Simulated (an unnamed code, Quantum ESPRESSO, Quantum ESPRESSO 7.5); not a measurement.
**1T-HgF2, 1 layer in a field-effect set-up**

How rigid are the bands of 1T-HgF2, 1 layer under field-effect doping?

Calculated with Quantum ESPRESSO 7.5; plane-wave DFT, PBE, GBRV ultrasoft pseudopotentials (geometry by the unnamed code with PAW datasets; geometry under PBE).

### 1. The structure

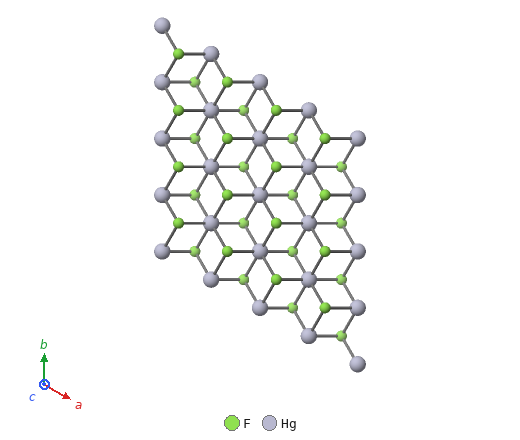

Start, viewed from above; fluorine green, mercury light grey. 4×4×1 cells are drawn. Some periodic images of atoms are drawn too.

The cell holds 3 atoms: 2 F and 1 Hg. Its edges and angles: a = 2.568 Å, b = 2.568 Å, c = 24.193 Å, α = 90.0°, β = 90.0°, γ = 120.0°. It derives from HgF2. Vacuum lies along c.

This sheet is a model structure: its symmetry is held, and its stability is not tested here.

### 2. Geometry from the unnamed code

The geometry comes first, from a plane-wave PAW code, so that the later runs on this slab share one structure.

File input.yaml:

```yaml
crystal:
  lattice:
    - [2.568164, 0.0, 0.0]
    - [-1.284082, 2.2240952651, 0.0]
    - [0.0, 0.0, 24.1925758578]
  atoms:
    - { symbol: F, position: [0.6666666667, 0.3333333333, 0.454684944] }
    - { symbol: Hg, position: [0.0, 0.0, 0.5] }
    - { symbol: F, position: [0.3333333333, 0.6666666667, 0.545315056] }
kpoints:
  mp_grid: { grid: [12, 12, 1] }
hamiltonian:
  xc: pbe
scf:
  occupations: { method: fermi_dirac, width: 0.05 }
  convergence: { dr2_threshold: 1.0e-08 }
efield:
  axis: 3
  dipole_correction: true
  ramp_position: 0.97
  ramp_width: 0.04
relax:
  f_tol: 0.01
  cell: { fix: [c, alpha, beta] }
output:
  write_potential: true
  write_density: true
  volumetric_format: npy
```

Started as:

```sh
dft run input.yaml --threads 4 --pin off --max-ram 8192MiB --backend cpu --events-out ev --progress --plain --runs-dir out
```

Numbers of over 12 decimals in the logs are rounded to 6 here.

The program printed:

```text
Warning: relax.cell: scf.convergence.dr2_threshold = 1e-8 eV is looser than the 3e-10 eV advised for a relaxation that steers and ends on the stress (1e-10 eV for each atom of the cell: 3). What an SCF threshold leaves in a stress goes as its square root, and in the free energy as the threshold itself, and one threshold admits the most on a small cell: [figures from the program's tests cut] Set scf.convergence.dr2_threshold to 3e-10 eV or tighter. The threshold is an SCF's pass mark: one that does not reach it within its budget of iterations ends unconverged, or closes short of it on a stop that the run arms, and scf.convergence.dr2_threshold's page says what that costs each kind of run
Engine: dft, aarch64-unknown-linux-gnu
Pseudopotentials: kind: paw
Pseudopotential: F, paw, valence charge 7, recommended cutoff 420 eV (normal), F.paw
Pseudopotential: Hg, paw, valence charge 20, recommended cutoff 420 eV (normal), Hg.paw
Functional definition: PBE
  parameter kappa = 0.804
  parameter beta = 0.066725
  exchange = pbe_x(kappa = kappa, mu = beta*pi^2/3)
  correlation = pbe_c(beta = beta)
Crystal: 3 atoms, lattice volume = 138.184 Å³
Basis set: ecut = 420 eV, 2751 PW (Γ), exchange–correlation on 36×36×324 points (8 copies of the dense FFT grid, shifted against one another)
Bands: 21, of which v1, the nominal top of the filled ones, is band 17 counted from 1 (16 counted from 0)
Symmetry: 6 space group operations
k-points: 19 of 144 (time reversal used)
Non-local potential: F, projectors of the file, l = 0: 2, l = 1: 2, l = 2: 1
Non-local potential: Hg, projectors of the file, l = 0: 3, l = 1: 2, l = 2: 2, l = 3: 1
PAW form: soft (Blöchl's): semilocal exchange-correlation on the pseudo side does not see the compensation charge
PAW one-centre angular grid: F, 110 points (default); XC on 64 Gauss nodes
PAW one-centre angular grid: Hg, 590 points (default); XC on 64 Gauss nodes
Initial density: superposition of atomic densities (neutral atoms: chi_scale 0, normalization atom), corrected by the library's trained network
Initial wavefunctions: pseudopotential atomic-orbital guess
Functional: x = pbe(κ = 0.804, μ = 0.219515), c = pbe(β = 0.066725)
SCF iter   1: F=—  HF=-15413.643828 eV  |F-HF|=—  |Δ(HF+E_count)|=         —  Δρ=1.36e-2  dr2=1.34e-1  ethr=1.77e-3  p=-0.000 e·Å  D=-1.58e-5 V/Å  ΔV_dip=0.00 eV  dr2_dipole=4.13e-9  V_vac-E_F(+/−)=4.96/4.96 eV  ⟨swp⟩=9.6  Hψ=2741  notcnv=0
efield: sawtooth ramp at fractional position 0.9700 (set: `efield.ramp_position`, or a place that a band, a saddle search or an elastic batch's reference lends), width 0.0400; the density the first Hamiltonian is built on has a dipole p = -0.000 e·Å; the dipole correction subtracts the counter field D = -1.58e-5 V/Å, which shifts the + side's vacuum level by +0.00 eV against the − side's; the planar-averaged density in the ramp window peaks in size at 1.8e-5 e/Å³
preconditioner: auto → none  [insulator: Δε(μ)=1.568 eV  Ē_g=18.563 eV  σ=0.050 eV  W_gap=1.00  n_scr=16 (ndim 8)  ℏωp=16.1 eV  f_vac=0.799  D(μ)=0.00/eV (n_scr^D=0)  ε∞_Penn≈1.8]
SCF iter   2: F=—  HF=-15413.609985 eV  |F-HF|=—  |Δ(HF+E_count)|=   3.38e-2  Δρ=4.77e-3  dr2=6.13e-3  ethr=3.94e-4  p=0.000 e·Å  D=3.62e-5 V/Å  ΔV_dip=-0.00 eV  dr2_dipole=1.44e-8  V_vac-E_F(+/−)=4.22/4.22 eV  ⟨swp⟩=4.5  Hψ=1228  notcnv=0
SCF iter   3: F=—  HF=-15413.612244 eV  |F-HF|=—  |Δ(HF+E_count)|=   2.26e-3  Δρ=2.06e-3  dr2=1.15e-3  ethr=1.80e-5  p=-0.000 e·Å  D=-6.91e-5 V/Å  ΔV_dip=0.00 eV  dr2_dipole=3.34e-8  V_vac-E_F(+/−)=4.28/4.28 eV  ⟨swp⟩=3.4  Hψ=754  notcnv=0
SCF iter   4: F=—  HF=-15413.612838 eV  |F-HF|=—  |Δ(HF+E_count)|=   5.94e-4  Δρ=5.09e-4  dr2=2.57e-4  ethr=3.37e-6  p=0.000 e·Å  D=2.37e-4 V/Å  ΔV_dip=-0.01 eV  dr2_dipole=4.74e-7  V_vac-E_F(+/−)=4.27/4.28 eV  ⟨swp⟩=3.2  Hψ=1016  notcnv=0
SCF iter   5: F=—  HF=-15413.612760 eV  |F-HF|=—  |Δ(HF+E_count)|=   7.77e-5  Δρ=9.20e-5  dr2=5.01e-6  ethr=7.54e-7  p=-0.000 e·Å  D=-1.44e-4 V/Å  ΔV_dip=0.00 eV  dr2_dipole=1.55e-7  V_vac-E_F(+/−)=4.27/4.27 eV  ⟨swp⟩=2.7  Hψ=829  notcnv=0
SCF iter   6: F=—  HF=-15413.612675 eV  |F-HF|=—  |Δ(HF+E_count)|=   8.51e-5  Δρ=6.04e-5  dr2=1.14e-5  ethr=1.47e-8  p=0.000 e·Å  D=3.80e-4 V/Å  ΔV_dip=-0.01 eV  dr2_dipole=1.21e-6  V_vac-E_F(+/−)=4.27/4.28 eV  ⟨swp⟩=3.2  Hψ=965  notcnv=0
SCF iter   7: F=—  HF=-15413.612673 eV  |F-HF|=—  |Δ(HF+E_count)|=   2.45e-6  Δρ=1.18e-5  dr2=2.91e-7  ethr=1.47e-8  p=-0.000 e·Å  D=-5.22e-5 V/Å  ΔV_dip=0.00 eV  dr2_dipole=1.82e-8  V_vac-E_F(+/−)=4.27/4.27 eV  ⟨swp⟩=3.4  Hψ=762  notcnv=0
SCF iter   8: F=-15413.612672 eV  HF=-15413.612672 eV  |F-HF|=8.28e-10  |Δ(HF+E_count)|=   8.05e-8  Δρ=3.61e-6  dr2=8.07e-9  ethr=2.94e-11  p=-0.000 e·Å  D=-6.26e-6 V/Å  ΔV_dip=0.00 eV  dr2_dipole=2.00e-11  V_vac-E_F(+/−)=4.27/4.27 eV  ⟨swp⟩=10.3  Hψ=3710  notcnv=0
SCF 1 converged in 8 iterations: F = -15413.612672 eV  dr2 = 8.07e-9
  greatest PAW one-centre occupation: 1.003 electrons in one spin orbital (limit 2), on the Hg atom at site 1 (counted from 0), in its partial waves of l = 1
relax step   1: F+E_penalty+E_count = -15413.61267250 eV  Δ(F+E_penalty+E_count) = +0.000e0 eV  max|allowed force component| = 2.048e1 eV/Å  Δτ_max = 0.0000 Å  P = +60.824 GPa  Ω = 138.184 Å³  fix = [c, alpha, beta]  reactions: c +52.068 GPa  (8 SCF iters, accepted)
Crystal: 3 atoms, lattice volume = 146.890 Å³
Basis set: ecut = 420 eV, 2955 PW (Γ), exchange–correlation on 36×36×324 points (8 copies of the dense FFT grid, shifted against one another)
Initial density: handed on by an earlier stage of this run
Initial wavefunctions: those handed on with the density
iter 1 solved again at ethr=1.73e-3 eV; its pass at ethr=3.10e-3 eV (dr2=5.88e-1 eV) is discarded
SCF iter   1: F=—  HF=-15422.038641 eV  |F-HF|=—  |Δ(HF+E_count)|=         —  Δρ=2.32e-2  dr2=5.86e-1  ethr=1.73e-3  p=-0.000 e·Å  D=-5.16e-6 V/Å  ΔV_dip=0.00 eV  dr2_dipole=5.16e-11  V_vac-E_F(+/−)=5.35/5.35 eV  ⟨swp⟩=1.0  Hψ=2761  notcnv=0
efield: sawtooth ramp at fractional position 0.9700 (set: `efield.ramp_position`, or a place that a band, a saddle search or an elastic batch's reference lends), width 0.0400; the density the first Hamiltonian is built on has a dipole p = -0.000 e·Å; the dipole correction subtracts the counter field D = -5.16e-6 V/Å, which shifts the + side's vacuum level by +0.00 eV against the − side's; the planar-averaged density in the ramp window peaks in size at 5.4e-6 e/Å³
[...]
relax step  16: F+E_penalty+E_count = -15428.59873246 eV  Δ(F+E_penalty+E_count) = -3.696e-3 eV  max|allowed force component| = 3.555e-3 eV/Å  Δτ_max = 0.0087 Å  P = -0.001 GPa  Ω = 277.973 Å³  energy of the carried Pulay correction = -4.114e-2 eV  fix = [c, alpha, beta]  reactions: c -0.025 GPa  (6 SCF iters, accepted)
relax step  17: F+E_penalty+E_count = -15428.65628307 eV  Δ(F+E_penalty+E_count) = -5.755e-2 eV  max|allowed force component| = 8.473e-4 eV/Å  Δτ_max = 0.0000 Å  P = +0.186 GPa  Ω = 277.973 Å³  fix = [c, alpha, beta]  reactions: c +0.001 GPa  stress off target by 2.78e-1 GPa on what of the cell is left free  SCF on the basis re-selected at this cell (its energy is not comparable with the rows above)  (7 SCF iters)
relax step  18: F+E_penalty+E_count = -15428.65873992 eV  Δ(F+E_penalty+E_count) = -2.457e-3 eV  max|allowed force component| = 1.064e-3 eV/Å  Δτ_max = 0.0251 Å  P = +0.053 GPa  Ω = 283.039 Å³  energy of the carried Pulay correction = -3.171e-3 eV  fix = [c, alpha, beta]  reactions: c +0.003 GPa  (8 SCF iters, accepted)
relax step  19: F+E_penalty+E_count = -15428.65787311 eV  Δ(F+E_penalty+E_count) = +8.668e-4 eV  max|allowed force component| = 2.252e-4 eV/Å  Δτ_max = 0.0101 Å  P = +0.005 GPa  Ω = 285.020 Å³  energy of the carried Pulay correction = -4.552e-3 eV  fix = [c, alpha, beta]  reactions: c +0.006 GPa  (6 SCF iters, accepted)
iter 1 solved again at ethr=8.68e-7 eV; its pass at ethr=3.10e-3 eV (dr2=2.95e-4 eV) is discarded
SCF iter   1: F=—  HF=-15428.659825 eV  |F-HF|=—  |Δ(HF+E_count)|=         —  Δρ=1.73e-4  dr2=7.68e-6  ethr=8.68e-7  p=-0.000 e·Å  D=-3.53e-6 V/Å  ΔV_dip=0.00 eV  dr2_dipole=2.55e-11  V_vac-E_F(+/−)=7.18/7.18 eV  ⟨swp⟩=3.3  Hψ=3117  notcnv=0
efield: sawtooth ramp at fractional position 0.9700 (set: `efield.ramp_position`, or a place that a band, a saddle search or an elastic batch's reference lends), width 0.0400; the density the first Hamiltonian is built on has a dipole p = -0.000 e·Å; the dipole correction subtracts the counter field D = -3.53e-6 V/Å, which shifts the + side's vacuum level by +0.00 eV against the − side's; the planar-averaged density in the ramp window peaks in size at 2.8e-6 e/Å³
preconditioner: auto → none  [insulator: Δε(μ)=1.849 eV  Ē_g=13.147 eV  σ=0.050 eV  W_gap=1.00  n_scr=14 (ndim 8)  ℏωp=11.2 eV  f_vac=0.814  D(μ)=0.00/eV (n_scr^D=0)  ε∞_Penn≈1.7]
SCF iter   2: F=—  HF=-15428.661746 eV  |F-HF|=—  |Δ(HF+E_count)|=   1.92e-3  Δρ=8.21e-5  dr2=3.90e-6  ethr=2.26e-8  p=-0.000 e·Å  D=-6.91e-7 V/Å  ΔV_dip=0.00 eV  dr2_dipole=6.78e-11  V_vac-E_F(+/−)=7.18/7.18 eV  ⟨swp⟩=2.0  Hψ=718  notcnv=0
SCF iter   3: F=—  HF=-15428.662362 eV  |F-HF|=—  |Δ(HF+E_count)|=   6.16e-4  Δρ=4.78e-5  dr2=1.08e-6  ethr=1.15e-8  p=-0.000 e·Å  D=-5.08e-6 V/Å  ΔV_dip=0.00 eV  dr2_dipole=1.40e-10  V_vac-E_F(+/−)=7.18/7.18 eV  ⟨swp⟩=2.5  Hψ=617  notcnv=0
SCF iter   4: F=—  HF=-15428.662736 eV  |F-HF|=—  |Δ(HF+E_count)|=   3.73e-4  Δρ=4.87e-6  dr2=1.55e-8  ethr=3.19e-9  p=0.000 e·Å  D=6.55e-7 V/Å  ΔV_dip=-0.00 eV  dr2_dipole=2.06e-10  V_vac-E_F(+/−)=7.18/7.18 eV  ⟨swp⟩=2.3  Hψ=856  notcnv=0
SCF iter   5: F=—  HF=-15428.662747 eV  |F-HF|=—  |Δ(HF+E_count)|=   1.17e-5  Δρ=3.29e-6  dr2=2.98e-8  ethr=2.94e-11  p=-0.000 e·Å  D=-1.04e-5 V/Å  ΔV_dip=0.00 eV  dr2_dipole=1.33e-9  V_vac-E_F(+/−)=7.18/7.18 eV  ⟨swp⟩=14.7  Hψ=3097  notcnv=0
SCF iter   6: F=-15428.662749 eV  HF=-15428.662749 eV  |F-HF|=4.85e-7  |Δ(HF+E_count)|=   1.57e-6  Δρ=9.46e-7  dr2=2.23e-9  ethr=2.94e-11  p=-0.000 e·Å  D=-3.89e-7 V/Å  ΔV_dip=0.00 eV  dr2_dipole=9.55e-11  V_vac-E_F(+/−)=7.18/7.18 eV  ⟨swp⟩=8.2  Hψ=2766  notcnv=0
SCF 20 converged in 6 iterations: F = -15428.662749 eV  dr2 = 2.23e-9
relax step  20: F+E_penalty+E_count = -15428.66274926 eV  Δ(F+E_penalty+E_count) = -4.876e-3 eV  max|allowed force component| = 6.869e-4 eV/Å  Δτ_max = 0.0000 Å  P = +0.012 GPa  Ω = 285.020 Å³  fix = [c, alpha, beta]  reactions: c +0.001 GPa  stress off target by 1.74e-2 GPa on what of the cell is left free  SCF on the basis re-selected at this cell (its energy is not comparable with the rows above)  (6 SCF iters)
basis re-selected at this cell: Δ(F+E_penalty+E_count) = -4.876e-3 eV, ΔP = +0.007 GPa vs the last step (what re-selecting the basis moved, of the pressure what is left beyond the Pulay correction that the steps carried, after the strain that the cell walked since its last selection, with what the two solves' SCF thresholds leave and, on support functions, any second-order correction that the steps lacked; it is no m [...]
WARN: The output density's exchange-correlation potential varies sharply where the density is thin. Do not read a vacuum level from v_tot or v_xc, or from such a field of the output density. On a cell that repeats whose density bears no net charge and no dipole along the vacuum's axis use v_es (v_loc + v_h of the components); under efield.dipole_correction with no amplitude use v_es + v_field, which holds any externa [...]
SCF converged after 6 iterations
Free energy (F): -15428.662749 eV
Harris-Foulkes:  -15428.662749 eV  (|F-HF|=4.85e-7)
Internal energy: -15428.662749 eV  (E = F + TS)
E sigma→0 (E₀):  -15428.662749 eV
Fermi energy:    -4.900661 eV
Dipole field:    D = -0.000011 V/Å  (p = -0.000018 e·Å, saw-weighted, corrected)
Work function:   Φ+ = 7.1805 eV   Φ− = 7.1802 eV
Levels:          The Fermi level and band energies are counted from a zero that moves with the ramp; work functions are not
--- Per-component energies (eV) ---
  E_band       = -926.454491
  E_kinetic    = 1010.900003
  E_local      = -32092.718369  (includes V_loc(G=0)·N_el)
  E_nonlocal   = 223.966914
  E_hartree    = 15482.427174
  E_xc         = -376.358736
  E_vxc        = -461.922093  (∫ρ·V_xc dr)
  E_paw        = -10345.247890  (= ΣΔE_a)
  E_vpaw       = -571.541768  (= ΣTr[D̂ρ^β])
  E_aug_tail   = 0.005281  (compensation charges beyond the density's cutoff)
  E_efield     = 0.000000  (sawtooth field / dipole correction)
  E_vefield    = 0.000094  (∫n·V_field dr)
  E_ewald      = 10668.362874
  E_smearing   = -0.000000  (= −TS)
  E_closure    = -0.000000  (closes the sum)
  Σ components = -15428.662749   (vs F -15428.662749, Δ=0.00e0)
--- Forces (eV/Å), atoms counted from 1 ---
  atom   1  F     -0.00000000     0.00000000    -0.00066290
  atom   2  Hg    -0.00000000     0.00000000    -0.00003638
  atom   3  F      0.00000000     0.00000000     0.00068076
  max |Σ_I F_I| component: 1.85e-5 eV/Å
--- Stress (GPa, compression-positive) ---
        0.017436       0.000000      -0.000000
        0.000000       0.017436       0.000000
        0.000000       0.000000       0.000612
  P = ⅓ Tr σ = 0.0118 GPa (0.118 kbar)
--- Band table (eV; the first three rows and the last of 19) ---
  k-point 0: bands = [... 13 lower, -7.7537, -7.3835, -5.8792, -5.8792, -4.0305, 0.5576, 2.0869, 2.4950]
  k-point 1: bands = [... 13 lower, -7.5365, -7.3507, -5.9816, -5.9060, -3.8626, 0.6873, 2.1802, 2.5913]
  k-point 2: bands = [... 13 lower, -7.4602, -7.2777, -6.2425, -5.9678, -3.4036, 1.0480, 2.4542, 2.8785]
  k-point 18: bands = [... 13 lower, -7.8240, -7.8240, -6.4958, -6.4958, -1.0383, 3.7823, 4.0866, 4.0866]
--- Relaxed structure (16 steps of the walk, 16 accepted, 4 SCFs on fresh bases) ---
  F+E_penalty+E_count = -15428.66274926 eV   max|allowed force component| = 6.869e-4 eV/Å   (the final SCF, on the basis selected at the relaxed cell)
  cell:  # Å, volume = 285.0199 Å³
    - [3.688342, 0, 0]
    - [-1.844171, 3.194198, 0]
    - [0, 0, 24.1925758578]
  atoms:
    - { symbol: F, position: [0.666667, 0.333333, 0.458700] }
    - { symbol: Hg, position: [0, 0, 0.500000] }
    - { symbol: F, position: [0.333333, 0.666667, 0.541300] }
```

Run time: 31 s. Hardware: 4 threads of Arm Neoverse V2, shared host; peak memory 0.56 GiB; 2 min of CPU time.

Relaxation path:

```tsv
step	energy less that of the first step (eV)	largest force component (eV/Å)	pressure (GPa)	volume (Å³)
1	0.0000	20.4821	60.82	138.18
2	-8.1879	9.8561	30.54	146.89
3	-11.8825	3.8306	13.17	160.21
4	-13.0719	1.4762	5.15	175.20
5	-13.3725	0.4018	0.19	190.50
6	-13.3890	0.1152	-0.24	189.69
7	-13.3907	0.0073	-0.45	189.46
8*	-13.9141	0.0145	2.84	189.46
9	-14.2560	0.0630	1.94	205.55
10	-14.4882	0.0846	1.01	222.75
11	-14.5742	0.0953	-0.14	240.26
12	-14.5733	0.0066	-0.16	243.04
13*	-14.8368	0.0178	1.11	243.04
14	-14.9566	0.1614	0.32	261.18
15	-14.9824	0.0130	-0.10	280.10
16	-14.9861	0.0036	0.00	277.97
17*	-15.0436	0.0008	0.19	277.97
18	-15.0461	0.0011	0.05	283.04
19	-15.0452	0.0002	0.00	285.02
20*	-15.0501	0.0007	0.01	285.02
```

Relaxation steps marked * repeat the geometry before them on a plane-wave basis chosen anew for their cell, so energy and pressure can jump there.

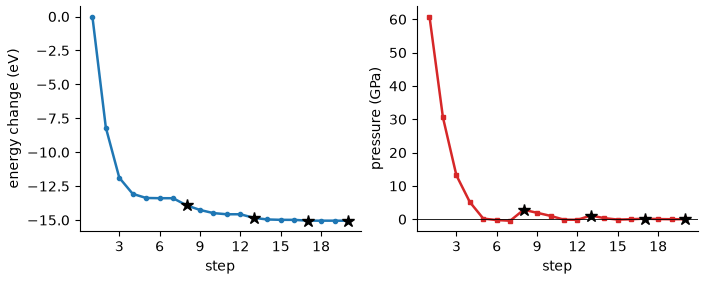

Energy and pressure along the relaxation. Stars mark steps on a basis chosen anew.

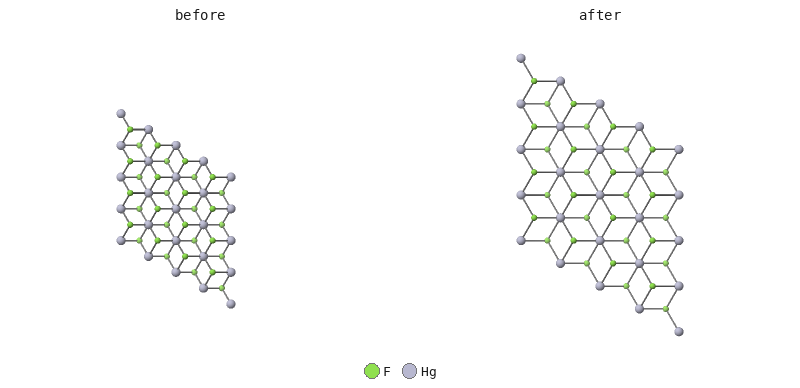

Before and after, at one scale.

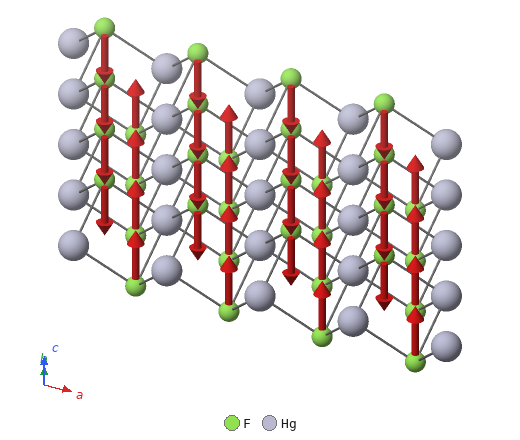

Displacements in the relaxation, exaggerated, measured against the changing cell; the longest in the cell stands for 0.10 Å. 4×4×1 cells are drawn. Some periodic images of atoms are drawn too.

```tsv
cell as run	before	after	change
a (Å)	2.568	3.688	+43.6 %
b (Å)	2.568	3.688	+43.6 %
```

The atoms that moved most (Å, along periodic axes as changes of fractional coordinates times the final cell, across vacuum about the mean position):

```tsv
atom	dx	dy	dz	length
F1	0.000	0.000	0.097	0.097
F3	0.000	0.000	-0.097	0.097
```

Final coordinates:

```xyz
3
Lattice="3.6883 0.0000 0.0000 -1.8442 3.1942 0.0000 0.0000 0.0000 24.1926" Properties=species:S:1:pos:R:3
F     1.8442    1.0647   11.0971
Hg    0.0000    0.0000   12.0963
F     0.0000    2.1295   13.0954
```

This step gave:

| Item | Value |
| --- | --- |
| free energy | -15428.6627 eV |
| Fermi energy | -4.901 eV |
| gap by band count | 1.849 eV |
| symmetry operations | 6 |
| dipole along the normal | -1.80e-5 e·Å |
| vacuum level at the upper face over a Fermi level inside the gap | 7.180 eV |
| vacuum level at the lower face over a Fermi level inside the gap | 7.180 eV |

(Part 1 of 7 ends here.)

[Logs are printed without paths, hosts, clocks, repeated set-up lines and the standing remarks that a program may print on its own settings, such as how far it seeks lower states.]

[Hosts, paths, dates, database ids (printed as entryN), source tags and the programs' standing remarks are cut or masked in the printed files.]

[Maps of the electrostatic potential energy from the unnamed code leave out the sawtooth potential of an applied field or a dipole correction, so their vacuum need not be flat; planar profiles and work functions include it.]
